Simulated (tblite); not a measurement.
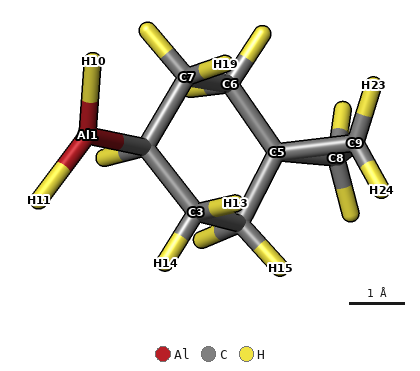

The structure as given in the input (stick view, seen at a tilt; atoms are numbered from 1 in the order of the input). Sticks mark near contacts. Bond lengths as drawn: Al–C 2.02 Å, Al–H 1.59 to 1.60 Å, C–C 1.51 to 1.54 Å and C–H 1.10 to 1.13 Å.

**Geometry relaxation, with input and output: C8H15Al**

The run: geometry relaxation of C8H15Al, SMILES [AlH2][CH]1CCC2(CC1)CC2. Method and program: GFN2-xTB geometry optimisation, gas phase (tblite 0.8.0).

It belongs to a series of runs on one base structure; here: constitutional isomer.

Input:
```
{"job": {"kind": "relax", "xc": "GFN2-xTB", "basis": "xTB"}, "charge": 0, "multiplicity": 1}
Al     3.520700     0.050300    -0.099600
C      1.587100    -0.414800     0.259400
C      0.861100    -0.715500    -1.047300
C     -0.609700    -1.094100    -0.805600
C     -1.286000    -0.044000     0.091300
C     -0.560900     0.368000     1.367600
C      0.904100     0.718200     1.049100
C     -2.797600    -0.073500     0.149700
C     -2.091000     1.030500    -0.625100
H      4.084600     1.462900     0.381100
H      4.446800    -0.980600    -0.877700
H      1.605200    -1.343000     0.894800
H      0.874800     0.187000    -1.697900
H      1.359300    -1.547200    -1.588600
H     -1.135800    -1.213900    -1.768600
H     -0.644600    -2.078200    -0.257000
H     -1.042600     1.243500     1.862700
H     -0.585600    -0.487900     2.084700
H      0.932600     1.660100     0.466900
H      1.448300     0.893700     2.014900
H     -3.300100    -0.823100    -0.503600
H     -3.258400     0.264500     1.102300
H     -2.136100     2.030600    -0.110200
H     -2.188100     0.926100    -1.729900
```

The first line tells a small driver script what to run in tblite; the rest is the geometry in Å.

Machine: 1 CPU thread, shared host.

Launch command:
```bash
OMP_NUM_THREADS=1 python <driver script> task.json out
```

Output:
```
step      E/eV     max force
  0    -702.32923    1.573
  1    -702.49677    0.995
  2    -702.61512    0.506
  3    -702.64331    0.382
  4    -702.67039    0.321
  5    -702.68373    0.251
  6    -702.69419    0.171
  7    -702.69863    0.132
  8    -702.70219    0.119
  9    -702.70507    0.114
 10    -702.70743    0.096
 11    -702.70956    0.088
 12    -702.71176    0.095
 13    -702.71360    0.095
 14    -702.71476    0.065
 15    -702.71556    0.065
 16    -702.71634    0.067
 17    -702.71709    0.064
 18    -702.71765    0.052
 19    -702.71805    0.042
 20    -702.71850    0.043
 21    -702.71907    0.064
 22    -702.71969    0.077
 23    -702.72024    0.053
 24    -702.72072    0.052
 25    -702.72120    0.050
 26    -702.72168    0.068
 27    -702.72210    0.065
 28    -702.72247    0.052
 29    -702.72287    0.056
 30    -702.72338    0.056
 31    -702.72399    0.058
 32    -702.72465    0.057
 33    -702.72536    0.065
 34    -702.72614    0.069
 35    -702.72700    0.072
 36    -702.72792    0.068
 37    -702.72887    0.063
 38    -702.72978    0.068
 39    -702.73047    0.056
 40    -702.73090    0.045
 41    -702.73118    0.039
 42    -702.73146    0.041
 43    -702.73177    0.054
 44    -702.73206    0.045
 45    -702.73228    0.027
 46    -702.73248    0.029
 47    -702.73272    0.043
 48    -702.73305    0.059
 49    -702.73343    0.053
 50    -702.73378    0.046
 51    -702.73409    0.040
 52    -702.73442    0.046
 53    -702.73481    0.067
 54    -702.73521    0.062
 55    -702.73552    0.038
 56    -702.73575    0.037
 57    -702.73600    0.053
 58    -702.73637    0.077
 59    -702.73689    0.086
 60    -702.73744    0.065
 61    -702.73789    0.048
 62    -702.73827    0.052
 63    -702.73870    0.055
 64    -702.73927    0.064
 65    -702.73998    0.072
 66    -702.74069    0.057
 67    -702.74125    0.039
 68    -702.74165    0.058
 69    -702.74194    0.057
 70    -702.74219    0.041
 71    -702.74247    0.045
 72    -702.74281    0.041
 73    -702.74339    0.053
 74    -702.74366    0.054
 75    -702.74395    0.038
 76    -702.74410    0.034
 77    -702.74422    0.028
 78    -702.74428    0.021
 79    -702.74432    0.015
 80    -702.74435    0.018
 81    -702.74438    0.014
 82    -702.74440    0.008
```

Trajectory as extended XYZ (Å, eV, eV/Å), 4 of the 83 frames kept, from step=0 to step=82:
```
24
Properties=species:S:1:pos:R:3:forces:R:3 step=0 energy=-702.32923
Al    3.5207    0.0503   -0.0996    0.0590   0.1550  -0.0210
C     1.5871   -0.4148    0.2594    0.7370  -0.0550   0.4580
C     0.8611   -0.7155   -1.0473   -0.4550  -0.0360  -0.5140
C    -0.6097   -1.0941   -0.8056    0.1090  -0.4210   1.0060
C    -1.2860   -0.0440    0.0913   -0.6950   0.3830  -0.5780
C    -0.5609    0.3680    1.3676    0.2240  -0.3150   0.1350
C     0.9041    0.7182    1.0491    0.0230   0.0300   0.4460
C    -2.7976   -0.0735    0.1497    0.0190   0.2370  -0.2990
C    -2.0910    1.0305   -0.6251   -0.1980  -0.0560   0.4560
H     4.0846    1.4629    0.3811   -0.0160  -0.4140  -0.1700
H     4.4468   -0.9806   -0.8777   -0.1110   0.3370   0.1880
H     1.6052   -1.3430    0.8948   -0.4270   0.3660  -0.2920
H     0.8748    0.1870   -1.6979    0.0880  -0.4250   0.2720
H     1.3593   -1.5472   -1.5886   -0.1040   0.4230   0.1830
H    -1.1358   -1.2139   -1.7686    0.1080   0.1110   0.4920
H    -0.6446   -2.0782   -0.2570    0.0210   0.7090  -0.5100
H    -1.0426    1.2435    1.8627    0.1290  -0.6390  -0.4250
H    -0.5856   -0.4879    2.0847    0.0250   0.5080  -0.3940
H     0.9326    1.6601    0.4669    0.0340  -0.3870   0.1940
H     1.4483    0.8937    2.0149   -0.2650  -0.0550  -0.7030
H    -3.3001   -0.8231   -0.5036    0.1930   0.6210   1.0910
H    -3.2584    0.2645    1.1023    0.1180  -0.7430  -0.9320
H    -2.1361    2.0306   -0.1102    0.1430  -1.0170  -1.1910
H    -2.1881    0.9261   -1.7299    0.2390   0.6830   1.1080
24
Properties=species:S:1:pos:R:3:forces:R:3 step=27 energy=-702.72210
Al    3.5207    0.0476   -0.0954   -0.0150   0.0190   0.0140
C     1.6093   -0.4426    0.2809   -0.0530   0.0200  -0.0320
C     0.8423   -0.7048   -1.0293   -0.0120  -0.0060  -0.0070
C    -0.6048   -1.1025   -0.7370   -0.0040   0.0120   0.0040
C    -1.3024   -0.0328    0.0823   -0.0020  -0.0240   0.0190
C    -0.5457    0.3243    1.3483   -0.0120  -0.0070  -0.0150
C     0.9042    0.6987    1.0345   -0.0160   0.0050   0.0010
C    -2.8035   -0.0400    0.1275    0.0050   0.0180  -0.0090
C    -2.0795    1.0376   -0.6274    0.0350  -0.0130   0.0010
H     4.0970    1.4091    0.3712    0.0100   0.0110   0.0100
H     4.4958   -0.8545   -0.8965   -0.0080   0.0120  -0.0090
H     1.4996   -1.3554    0.8963    0.0020   0.0190  -0.0200
H     0.8468    0.2040   -1.6412    0.0090  -0.0020  -0.0010
H     1.3383   -1.4929   -1.6057   -0.0070  -0.0200  -0.0030
H    -1.1453   -1.2667   -1.6728    0.0020  -0.0050   0.0270
H    -0.6086   -2.0423   -0.1761   -0.0200  -0.0030  -0.0010
H    -1.0459    1.1508    1.8591    0.0060  -0.0160  -0.0070
H    -0.5519   -0.5390    2.0218   -0.0100   0.0050  -0.0010
H     0.9161    1.6048    0.4196    0.0190  -0.0030  -0.0130
H     1.4388    0.9277    1.9623    0.0080  -0.0050   0.0270
H    -3.3312   -0.7927   -0.4398    0.0070   0.0060   0.0080
H    -3.2933    0.2257    1.0527    0.0090  -0.0020  -0.0050
H    -2.0838    2.0361   -0.2155    0.0220  -0.0090   0.0080
H    -2.1248    1.0196   -1.7065    0.0240  -0.0120   0.0060
24
Properties=species:S:1:pos:R:3:forces:R:3 step=55 energy=-702.73552
Al    3.4878    0.1396   -0.1142    0.0110   0.0190   0.0310
C     1.5954   -0.4462    0.2396    0.0060  -0.0130   0.0040
C     0.7979   -0.7590   -1.0392   -0.0130  -0.0040  -0.0080
C    -0.6345   -1.1673   -0.6895   -0.0060  -0.0070   0.0050
C    -1.3042   -0.0646    0.1046   -0.0200  -0.0150   0.0020
C    -0.5459    0.2760    1.3712   -0.0030   0.0010  -0.0040
C     0.8907    0.6742    1.0272    0.0010  -0.0010   0.0010
C    -2.8013    0.0360    0.1003   -0.0050  -0.0070   0.0050
C    -1.9775    1.0460   -0.6455    0.0130   0.0000   0.0020
H     4.0321    1.4448    0.5285   -0.0220  -0.0050  -0.0060
H     4.4961   -0.6158   -1.0222   -0.0340   0.0130  -0.0040
H     1.5401   -1.3566    0.8647    0.0010  -0.0110   0.0060
H     0.7680    0.1266   -1.6827    0.0050   0.0110   0.0120
H     1.2895   -1.5587   -1.6026   -0.0010  -0.0060   0.0090
H    -1.2028   -1.3716   -1.6000    0.0080  -0.0010   0.0040
H    -0.6152   -2.0842   -0.0918   -0.0040   0.0060  -0.0110
H    -1.0488    1.0887    1.9004    0.0130   0.0020   0.0020
H    -0.5345   -0.5977    2.0308    0.0100   0.0130  -0.0070
H     0.8738    1.5911    0.4278    0.0110  -0.0110  -0.0200
H     1.4497    0.8968    1.9439    0.0060  -0.0130  -0.0040
H    -3.3681   -0.6838   -0.4713    0.0220  -0.0130  -0.0160
H    -3.3019    0.3509    1.0037    0.0210   0.0120   0.0170
H    -1.9158    2.0472   -0.2461   -0.0110   0.0110  -0.0140
H    -1.9823    1.0073   -1.7245   -0.0070   0.0200  -0.0060
24
Properties=species:S:1:pos:R:3:forces:R:3 step=82 energy=-702.74440
Al    3.4223    0.2181   -0.1108    0.0030   0.0030   0.0070
C     1.5968   -0.5356    0.2536    0.0040   0.0010   0.0050
C     0.7946   -0.8409   -1.0224   -0.0020  -0.0010  -0.0010
C    -0.6538   -1.1910   -0.6762   -0.0030  -0.0020   0.0020
C    -1.2916   -0.0582    0.1014    0.0010   0.0030   0.0010
C    -0.5275    0.2731    1.3669    0.0030   0.0000   0.0030
C     0.9207    0.6161    1.0221    0.0000   0.0010   0.0040
C    -2.7843    0.0851    0.0932   -0.0010  -0.0050   0.0020
C    -1.9312    1.0633   -0.6625    0.0040   0.0010  -0.0010
H     3.8554    1.4933    0.6616    0.0000  -0.0030  -0.0040
H     4.4284   -0.3074   -1.1663    0.0020   0.0010  -0.0020
H     1.5320   -1.4339    0.8902    0.0050  -0.0010   0.0010
H     0.8038    0.0366   -1.6789   -0.0040   0.0000   0.0010
H     1.2572   -1.6677   -1.5692    0.0010   0.0020  -0.0050
H    -1.2222   -1.3865   -1.5882   -0.0010   0.0000  -0.0030
H    -0.6699   -2.1012   -0.0687   -0.0040   0.0000  -0.0010
H    -1.0029    1.1082    1.8867    0.0000   0.0010  -0.0060
H    -0.5436   -0.5927    2.0360   -0.0040   0.0010   0.0000
H     0.9396    1.5234    0.4038    0.0000  -0.0020   0.0000
H     1.4865    0.8367    1.9362    0.0000  -0.0010  -0.0030
H    -3.3666   -0.6270   -0.4720   -0.0020  -0.0020  -0.0030
H    -3.2732    0.4246    0.9942   -0.0010   0.0010   0.0020
H    -1.8447    2.0680   -0.2762    0.0000  -0.0010   0.0010
H    -1.9376    1.0153   -1.7413    0.0010   0.0020  -0.0030
```

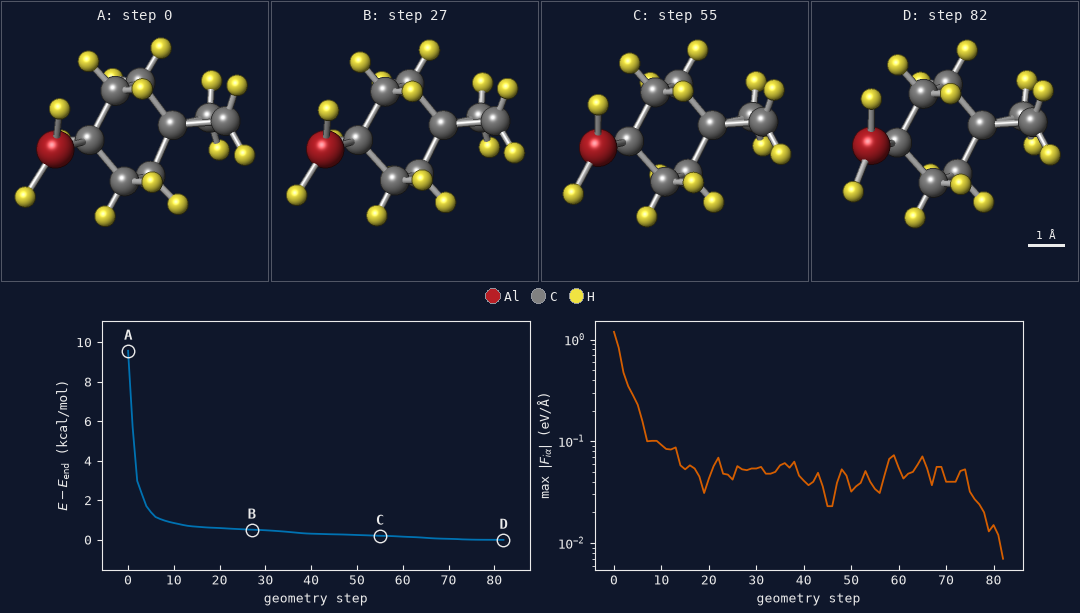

Frames of the relaxation (ball-and-stick view, seen at a tilt) above the curves, on which the letters mark them (steps are counted from 0).

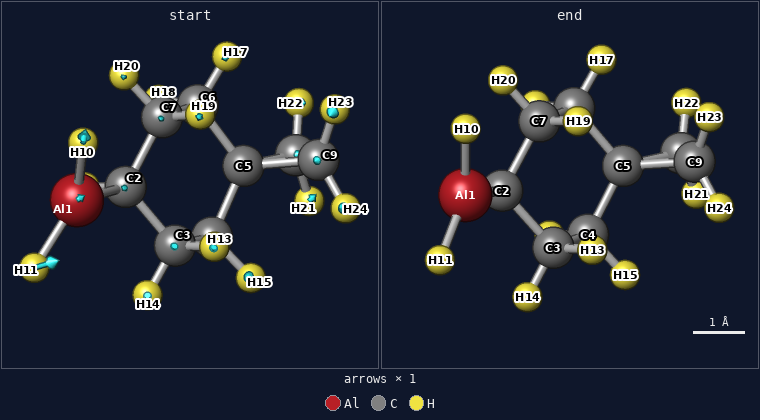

Before (left) and after (right) the relaxation, at one scale (ball-and-stick view, seen at a tilt). The teal arrows give the displacements, at true length. The largest move after the best rigid fit is that of H11, 0.73 Å. Largest moves by element: H 0.73 Å, Al 0.20 Å, C 0.17 Å. Distances before and after: C9–H23 1.126 → 1.080 Å, Al1–H10 1.595 → 1.553 Å, Al1–H11 1.589 → 1.550 Å, C8–H21 1.114 → 1.080 Å. Among the angles that change: Al1–C2–H12 106.0° → 117.6°, H23–C9–H24 122.2° → 113.5°, Al1–C2–C7 110.2° → 102.1°. After 82 geometry steps the energy has fallen by 9.57 kcal/mol. The largest force component goes from 1.2 to 0.007 eV/Å. (Atoms are counted from 1 in the order of the input.)

Summary:

- outcome: converged
- total energy: −702.7444 eV
- wall time: 1.3 s
- peak memory: 0.18 GiB

Hardware used: one thread of Arm Neoverse N1. The machine was shared with other jobs.
